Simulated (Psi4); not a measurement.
# Si2H6 (disilane) at r2SCAN/aug-cc-pVDZ

What is the vertical singlet–triplet gap of Si2H6 (disilane) at r2SCAN/aug-cc-pVDZ? 

The results are computed with Psi4 1.11.

**1. Starting point**

The species is Si2H6 (8 atoms), meant as a singlet with charge 0. SMILES: `[SiH3][SiH3]`. The coordinates come from a PBE0-D4/def2-TZVP relaxation.

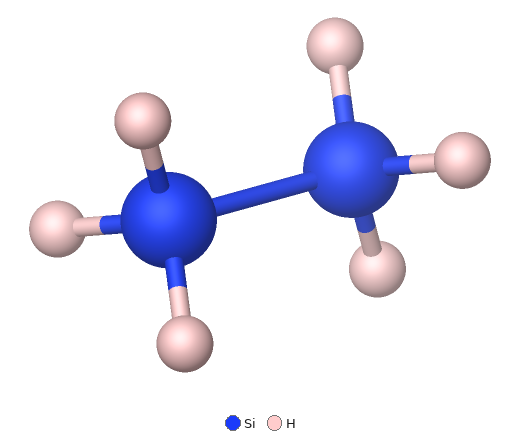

The structure, seen from a chosen angle (silicon blue, hydrogen pink).

**2. A single-point energy at r2SCAN/aug-cc-pVDZ**

File calc.py:

```python
import psi4

psi4.set_memory(1600000000)
psi4.set_num_threads(1)
psi4.core.set_output_file('run.log', False)

m = psi4.geometry("""
Si    -0.340500     0.490200    -1.004900
Si     0.363500    -0.504400     0.991000
H      0.833900     0.948200    -1.794900
H     -1.112900    -0.483900    -1.821900
H     -1.208000     1.664100    -0.717900
H      1.139000     0.468600     1.806300
H      1.228100    -1.680500     0.704000
H     -0.811000    -0.959200     1.782600
symmetry c1
no_reorient
no_com
""")

psi4.set_options({
    'basis': 'aug-cc-pVDZ',
    'puream': True,
    'e_convergence': 1e-09,
    'd_convergence': 1e-08,
    'scf_type': 'pk',
    'dft_radial_points': 99,
    'dft_spherical_points': 590,
})

e, wfn = psi4.energy('r2scan', molecule=m, return_wfn=True)
psi4.oeprop(wfn, 'MULLIKEN_CHARGES', 'DIPOLE', 'QUADRUPOLE')
print(f'r2scan energy: {e:.10f} Eh')
for k, v in sorted(psi4.core.scalar_variables().items()):
    print(f'{k:45s} {v:18.10f}')
```

Started as:

```
$ python calc.py
```

run.log:

```text
[...]
  Running in c1 symmetry.
[...]
  Nuclear repulsion =   90.773081159957187
[...]
  Multiplicity = 1
[...]
  Nalpha       = 17
  Nbeta        = 17
[...]
    Number of basis functions: 108
[...]
   @RKS iter   1:  -582.42288420084390   -3.98771e-01   2.86679e-03 DIIS/ADIIS
[...]
   @RKS iter   8:  -582.50573759379165   -1.65983e-11   6.63490e-09 DIIS
[...]
    Orbital Energies [Eh]
    ---------------------
    Doubly Occupied:
       1A    -65.842006     2A    -65.842002     3A     -5.210226
       4A     -5.210183     5A     -3.552296     6A     -3.551887
       7A     -3.551887     8A     -3.551837     9A     -3.551836
      10A     -3.551657    11A     -0.538422    12A     -0.476324
      13A     -0.339971    14A     -0.339965    15A     -0.314948
      16A     -0.314941    17A     -0.277162
[...]
  @RKS Final Energy:  -582.50573759379165
   => Energetics <=
    Nuclear Repulsion Energy =             90.7730811599571865
    One-Electron Energy =                -986.4844483782205771
    Two-Electron Energy =                 357.1631981910028344
    DFT Exchange-Correlation Energy =     -43.9575685665310729
    Empirical Dispersion Energy =           0.0000000000000000
    VV10 Nonlocal Energy =                  0.0000000000000000
    Total Energy =                       -582.5057375937916504
[...]
 Multipole Moments:
 ------------------------------------------------------------------------------------
     Multipole            Electronic (a.u.)      Nuclear  (a.u.)        Total (a.u.)
 ------------------------------------------------------------------------------------
 L = 1.  Multiply by 2.5417464519 to convert [e a0] to [Debye]
 Dipole X            :         -0.7391086            0.7390719           -0.0000367
 Dipole Y            :          0.4564088           -0.4563689            0.0000399
 Dipole Z            :          0.4467758           -0.4467313            0.0000446
 Magnitude           :                                                    0.0000702
 L = 2.  Multiply by 1.3450342976 to convert [e a0^2] to [Debye ang]
 Quadrupole XX       :        -60.2236530           36.8872650          -23.3363880
 Quadrupole XY       :         22.6875992          -22.6292913            0.0583079
[...]
  Mulliken Charges: (a.u.)
   Center  Symbol    Alpha    Beta     Spin     Total
       1    SI     7.33684  7.33684  0.00000 -0.67368
       2    SI     7.33685  7.33685  0.00000 -0.67370
       3     H     0.38773  0.38773  0.00000  0.22455
       4     H     0.38772  0.38772  0.00000  0.22457
       5     H     0.38772  0.38772  0.00000  0.22456
       6     H     0.38770  0.38770  0.00000  0.22460
       7     H     0.38774  0.38774  0.00000  0.22451
       8     H     0.38771  0.38771  0.00000  0.22459
   Total alpha = 17.00000, Total beta = 17.00000, Total charge = -0.00000
```

Standard output:

```text
r2scan energy: -582.5057375938 Eh
CURRENT ENERGY                                   -582.5057375938
CURRENT REFERENCE ENERGY                         -582.5057375938
DD SOLVATION ENERGY                                 0.0000000000
DFT FUNCTIONAL TOTAL ENERGY                      -582.5057375938
DFT TOTAL ENERGY                                 -582.5057375938
DFT VV10 ENERGY                                     0.0000000000
DFT XC ENERGY                                     -43.9575685665
GRID ELECTRONS ALPHA                               17.0000000150
GRID ELECTRONS BETA                                17.0000000150
GRID ELECTRONS TOTAL                               34.0000000299
NUCLEAR REPULSION ENERGY                           90.7730811600
ONE-ELECTRON ENERGY                              -986.4844483782
PCM POLARIZATION ENERGY                             0.0000000000
PE ENERGY                                           0.0000000000
SCF ITERATION ENERGY                             -582.5057375938
SCF ITERATIONS                                      8.0000000000
SCF TOTAL ENERGY                                 -582.5057375938
TWO-ELECTRON ENERGY                               357.1631981910
XC GRID RADIAL POINTS                              99.0000000000
XC GRID SPHERICAL POINTS                          590.0000000000
XC GRID TOTAL POINTS                           449446.0000000000
```

Wall time 86 s (1 thread of Intel Xeon Platinum 8259CL at 2.50GHz (Skylake/Cascade Lake), shared host); peak memory 0.68 GiB.

**3. The triplet: energy and gradient at U-r2SCAN/aug-cc-pVDZ**

File input.in:

```
memory 1.6 GB

molecule {
  0 3
  Si
  Si 1 2.338474
  H 1 1.487642 2 110.27517
  H 1 1.487603 3 108.6533 2 -120.97328
  H 1 1.487604 4 108.65663 3 118.054
  H 2 1.487563 1 110.27548 4 179.84798
  H 2 1.487654 6 108.65434 1 120.97376
  H 2 1.48759 6 108.6583 7 118.05217
  units angstrom
  symmetry c1
}

set basis aug-cc-pVDZ
set reference uks
set puream true
set e_convergence 1e-09
set d_convergence 1e-08
set scf_type pk
set dft_radial_points 99
set dft_spherical_points 590
set maxiter 100

gradient('r2scan')
```

Started as:

```
$ psi4 -n 1 input.in input.out
```

input.out, cut to the lines that bear on the results:

```text
[...]
  Running in c1 symmetry.
[...]
  Nuclear repulsion =   90.773086010149129
[...]
  Multiplicity = 3
[...]
  Nalpha       = 18
  Nbeta        = 16
[...]
    Number of basis functions: 108
[...]
   @UKS iter   1:  -582.20216953339309   -1.78057e-01   2.51800e-03 DIIS/ADIIS
[...]
   @UKS iter  25:  -582.27030396656869   -3.89946e-11   7.28755e-09 DIIS
[...]
   @S^2 Observed:                2.009105728E+00
[...]
  @UKS Final Energy:  -582.27030396656869
   => Energetics <=
    Nuclear Repulsion Energy =             90.7730860101491288
    One-Electron Energy =                -985.1881580777842373
    Two-Electron Energy =                 356.0699337910341455
    DFT Exchange-Correlation Energy =     -43.9251656899676775
    Empirical Dispersion Energy =           0.0000000000000000
    VV10 Nonlocal Energy =                  0.0000000000000000
    Total Energy =                       -582.2703039665686902
[...]
 Multipole Moments:
 ------------------------------------------------------------------------------------
     Multipole            Electronic (a.u.)      Nuclear  (a.u.)        Total (a.u.)
 ------------------------------------------------------------------------------------
 L = 1.  Multiply by 2.5417464519 to convert [e a0] to [Debye]
 Dipole X            :         -0.0008671            0.0001177           -0.0007495
 Dipole Y            :         -0.0013127            0.0000874           -0.0012253
 Dipole Z            :         -0.0000201           -0.0000104           -0.0000305
 Magnitude           :                                                    0.0014367
[...]
  -Total Gradient:
     Atom            X                  Y                   Z
    ------   -----------------  -----------------  -----------------
       1       -0.006480831132     0.003544851083     0.016993903457
       2        0.006285819433    -0.003851774861    -0.016989677704
       3        0.006242747383    -0.014762845410     0.007894017130
       4       -0.005420542977     0.003151299402    -0.009201176059
       5        0.015937236979     0.002093021474     0.007900250776
       6        0.005452086277    -0.003122666914     0.009196467872
       7       -0.015897497686    -0.001931849489    -0.007842421418
       8       -0.006119645214     0.014879954739    -0.007951868254
[...]
```

It took 5.3 min on 1 thread of Intel Xeon Platinum 8259CL at 2.50GHz (Skylake/Cascade Lake), shared host; peak memory 0.69 GiB.

**4. Outcome**

At r2SCAN/aug-cc-pVDZ:

| quantity | value |
| --- | --- |
| singlet: total energy | -582.50574 Eh |
| singlet: dipole moment | 0.00 D |
| singlet: HOMO energy | -7.54 eV |
| singlet: LUMO energy | -0.15 eV |
| singlet: HOMO–LUMO gap | 7.39 eV |
| triplet: total energy | -582.27030 Eh |
| triplet: dipole moment | 0.00 D |
| triplet: HOMO energy (highest over α and β) | -1.57 eV |
| triplet: ⟨S²⟩ | 2.009 |
| triplet: largest force on an atom | 0.953 eV/Å |
| vertical energy of the triplet above the singlet | 6.406 eV |

In words: At this shape the triplet lies 6.41 eV (148 kcal/mol) above the singlet. Mulliken charges (singlet) run from -0.67 on Si2 to +0.22 on H6; in a basis this large or diffuse they mean little.
